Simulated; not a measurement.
BH3O···H2O

Input

```
crystal:
  periodic: [false, false, false]
  atoms:
    - { symbol: B, position_ang: [-0.090332, -0.297669, -0.118765] }
    - { symbol: H, position_ang: [-0.047539, -0.609909, 1.047048] }
    - { symbol: O, position_ang: [1.011009, -0.415358, -0.921202] }
    - { symbol: H, position_ang: [1.804597, -0.687731, -0.427462] }
    - { symbol: H, position_ang: [-1.138014, -0.00661, -0.662387] }
    - { symbol: O, position_ang: [-0.000947, 1.98784, 1.133718] }
    - { symbol: H, position_ang: [0.967918, 2.053941, 1.240437] }
    - { symbol: H, position_ang: [-0.202591, 1.154196, 1.631714] }
basis:
  gaussian: { orbitals: def2-SVP }
hamiltonian:
  xc: revpbe
  dispersion: d4
relax:
  f_tol: 0.03
  max_steps: 50
output:
  orbitals: {}
```

Command:

```sh
dft run input.yaml --threads 2 --pin off --max-ram 3072MiB --backend cpu --events-out ev --progress --plain --runs-dir out
```

The fields are those of the relaxed geometry.

The calculation used RKS revPBE-D4/def2-SVP.

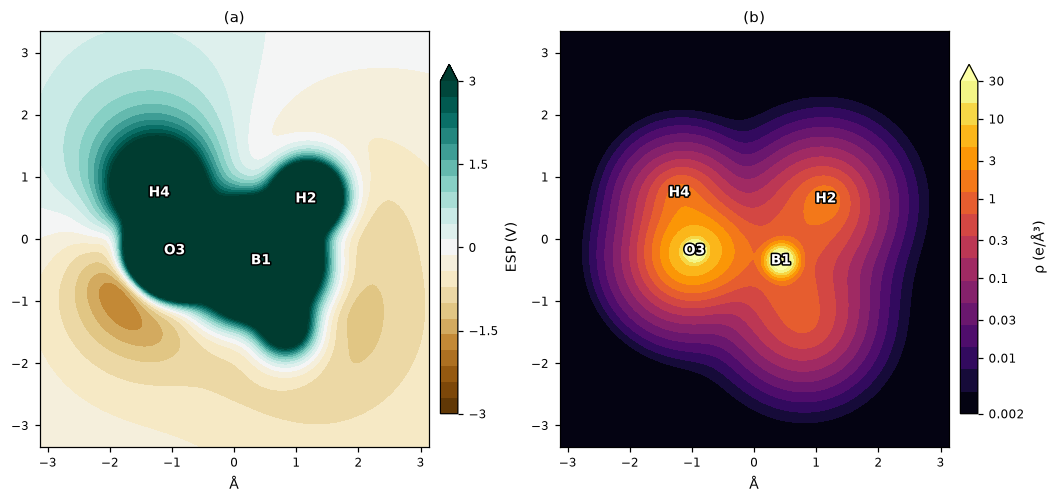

Figure 1. (a) molecular electrostatic potential; (b) electron density on the plane of atoms H2, B1 and O3.

Question: Read the bonding off the picture.

Answer:
- The plane passes through B, H and O nuclei.
- B–O (1.40 Å): the density is about 1.9 e/Å³ at the midpoint.
- O–H (0.97 Å): ρ is about 3.6 e/Å³ halfway.
- B–H (1.23 Å): the density is about 1.1 e/Å³ at the midpoint.
- Outside the dense part of the complex the potential is most negative (−1.8 V) near O3.

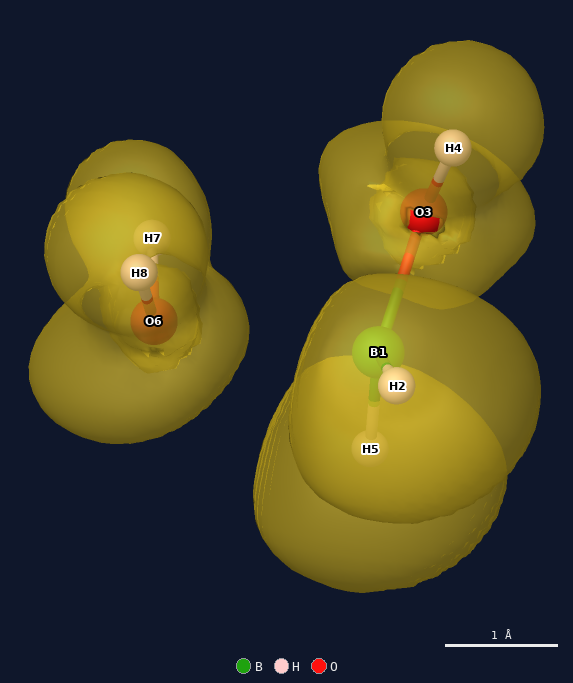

Figure 2. Isosurface of the ELF at 0.75 (yellow), seen across its widest extent. Only the valence region is drawn (cores and ρ < 0.01 e/Å³ removed).

Question: What do the ELF domains correspond to?

Answer: At this value the surface marks out two regions around hydrogen nuclei and two joined regions spread over several atoms (H, O), in which their bonds and any lone pairs are merged.


B1···O6 (2.03 Å): the ELF peaks at about 0.90 in the valence shell of O, 0.6 Å from its nucleus, and is about 0.50 at the midpoint. B–O (1.40 Å): the ELF peaks at about 0.90 between the atoms: a polar covalent bond.

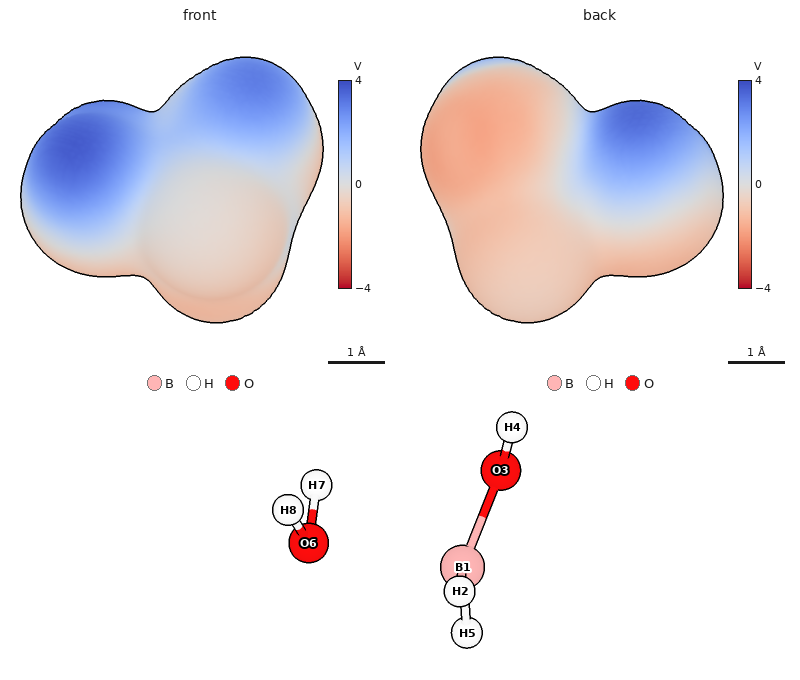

Figure 3. The molecular electrostatic potential painted on the density surface at 0.004 e/bohr³, seen from the front and from behind; red is negative and blue positive. The bare structure is drawn below in the same view.

Question: Describe the electrostatic potential map.

Answer: The most negative region (about −1.7 V) lies over O3, the most positive (about +3.6 V) over H8. O3 is a likely acceptor of a hydrogen bond.

Time and hardware: the revPBE-D4/def2-SVP relaxation behind this (8 atoms in its input) took 13 s on 2 threads of Arm Neoverse V2, with a peak memory of 0.11 GiB. The host was shared, so the time is rough. The program was a development build.
